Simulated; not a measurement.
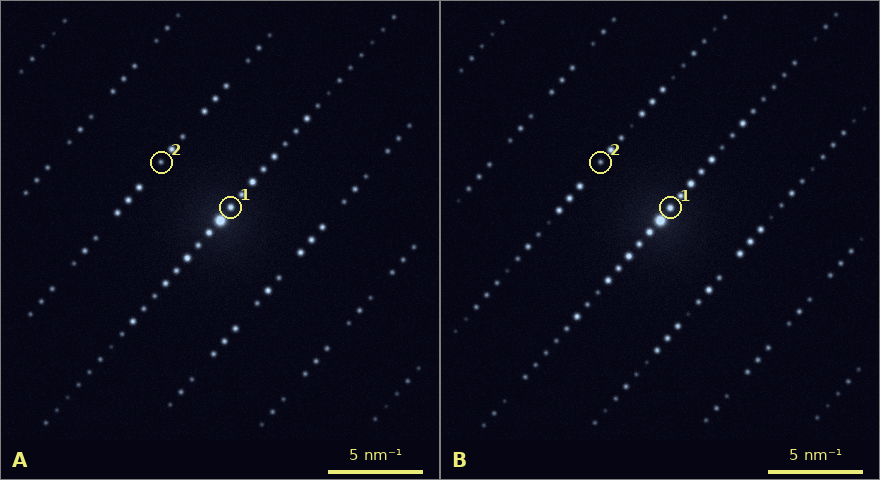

Kinematic electron diffraction patterns (120 kV, B = 0.5 Å², same scale) along [1-10] of the run's own cell, for the start and the end of one relaxation of Rh2C3 with the program, DFT PBE, scalar-relativistic, plane waves, PAW. k mesh 18×18×18. The start is a generated model structure, and the relaxation ends in the nearest stationary point of its symmetry, not necessarily the ground state. Spot 1 is -1 -1 -1 and spot 2 is 0 0 -1 in both.

Start structure:

```yaml
crystal:
  lattice:
    - [1.31087, 0.75683, 11.20899]
    - [-1.31087, 0.75683, 11.20899]
    - [0.00000, -1.51367, 11.20899]
  atoms:
    - { symbol: Rh, position: [0.37544, 0.37544, 0.37544] }
    - { symbol: Rh, position: [0.62456, 0.62456, 0.62456] }
    - { symbol: C, position: [0.00000, 0.00000, 0.00000] }
    - { symbol: C, position: [0.16667, 0.16667, 0.16667] }
    - { symbol: C, position: [0.83333, 0.83333, 0.83333] }
```

Q: Which pattern belongs to the start structure, and which to the relaxed one?

A: A is the start: its cell gives d(1) = 11.209 Å, d(2) = 2.265 Å and an angle of 86.1°. B is the relaxed structure, with d(1) = 11.766 Å (+5.0 %), d(2) = 2.259 Å (-0.3 %) and 86.3°.

Q: Name reflections whose intensity changes strongly on relaxation.

A: 9 9 9 goes from 5.8 to 13 % of the strongest spot; 6 6 6 goes from 9.3 to 4.1 % of the strongest spot; 8 8 7 goes from 3.7 to 8.1 % of the strongest spot.

Q: Summarise the relaxation behind the change.

A: The volume changed by +4.3 % to 13.92 Å³ an atom; with the mean shift removed, the atoms moved by up to 0.06 Å relative to the cell; the space group stayed R-3m (No. 166); the free energy fell by 1.3 meV an atom. Relaxed cell: a = 11.862 Å, b = 11.862 Å, c = 11.862 Å, α = 12.65°, β = 12.65°, γ = 12.65°.

Run time: the PBE cell relaxation behind this (5 atoms in its input) needed 6.5 min of wall time on one thread of Intel Xeon 6975P-C (Granite Rapids), with a peak memory of 1.1 GiB. Launch command: `dft run input.yaml --threads 1 --pin off --max-ram 2560MiB --backend cpu --events-out ev --progress --plain --runs-dir out`. The host was shared with other jobs. The program was a development build.
